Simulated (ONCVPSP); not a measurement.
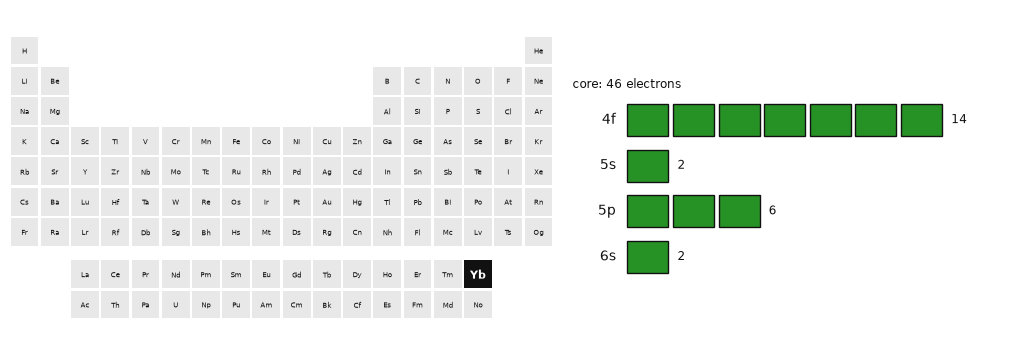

**Figure 1.** Left, the place of ytterbium in the periodic table; right, the valence shells of the reference configuration: a box for each of the 2l + 1 orbitals, shaded by the share of the shell that is filled, with the electron count at the right.

Pseudopotential generation for Yb

System: ytterbium (Yb, Z = 70), core [Kr] 4d10, reference valence 4f14 5s2 5p6 6s2, valence charge 24.
Method: ONCV potential, LDA (Perdew-Wang 92), fully relativistic, made with ONCVPSP 4.0.1.

Input:
```
# ATOM AND REFERENCE CONFIGURATION
# atsym  z   nc   nv     iexc    psfile
  Yb 70.00    9    4  -001012      upf
#
#   n    l    f
    1    0    2.00
    2    0    2.00
    2    1    6.00
    3    0    2.00
    3    1    6.00
    3    2   10.00
    4    0    2.00
    4    1    6.00
    4    2   10.00
    4    3   14.00
    5    0    2.00
    5    1    6.00
    6    0    2.00
#
# PSEUDOPOTENTIAL AND OPTIMIZATION
# lmax
    3
#
#   l,   rc,      ep,       ncon, nbas, qcut
    0    1.70    0.00    5    8    8.90
    1    1.45    0.00    4    8    6.60
    2    1.00    0.44    4    9    8.90
    3    1.00    0.00    4    8   18.00
#
# LOCAL POTENTIAL
# lloc, lpopt,  rc(5),   dvloc0
    2    5    1.00    0.00
#
# VANDERBILT-KLEINMAN-BYLANDER PROJECTORs
# l, nproj, debl
    0    2    1.60
    1    2    3.60
    2    0    1.30
    3    2    3.60
#
# MODEL CORE CHARGE
# icmod, fcfact, rcfact
    3    4.50    1.75
#
# LOG DERIVATIVE ANALYSIS
# epsh1, epsh2, depsh
   -4.00    5.00    0.02
#
# OUTPUT GRID
# rlmax, drl
    6.00    0.01
#
# TEST CONFIGURATIONS
# ncnf
    4
# nvcnf
#   n    l    f
    4
    4    3   14.00
    5    0    2.00
    5    1    6.00
    6    0    1.00
#
    4
    4    3   14.00
    5    0    2.00
    5    1    6.00
    6    0    0.00
#
    4
    4    3   13.00
    5    0    2.00
    5    1    6.00
    6    0    0.00
#
    5
    4    3   14.00
    5    0    2.00
    5    1    6.00
    6    0    1.50
    5    2    0.50
#
```

Hardware: 1 CPU thread, shared host.

Command:
```bash
oncvpspr.x < Yb.dat > Yb.out
```

Output (extracts):
```
ONCVPSP  (Optimized Norm-Conservinng Vanderbilt PSeudopotential)
relativistic version 4.0.1

ONCVPSP  (Optimized Norm-Conservinng Vanderbilt PSeudopotential)
relativistic version 4.0.1 03/01/2019

While it is not required under the terms of the GNU GPL, it is
suggested that you cite D. R. Hamann, Phys. Rev. B 88, 085117 (2013)
in any publication utilizing these pseudopotentials.

LXC   Exchange
LXC     Slater exchange (LDA)
LXC     [1] P. A. M. Dirac,  Math. Proc. Cambridge Philos. Soc. 26, 376 (1930)
LXC   Correlation
LXC     Perdew & Wang (LDA)

relatom: ldiracfb convergence ERROR n,l,kap,iter,ierr=   4   3  -4   2  60
```

Outcome:

| quantity | value |
| --- | --- |
| outcome | refused by the program |

Diagnosis:

The generator stopped with the message “relatom: ldiracfb convergence ERROR n,l,kap,iter,ierr= 4 3 -4 2 60”.

Cost: the ONCVPSP run behind this lasted 0.03 s of wall time on one thread (processor not recorded).
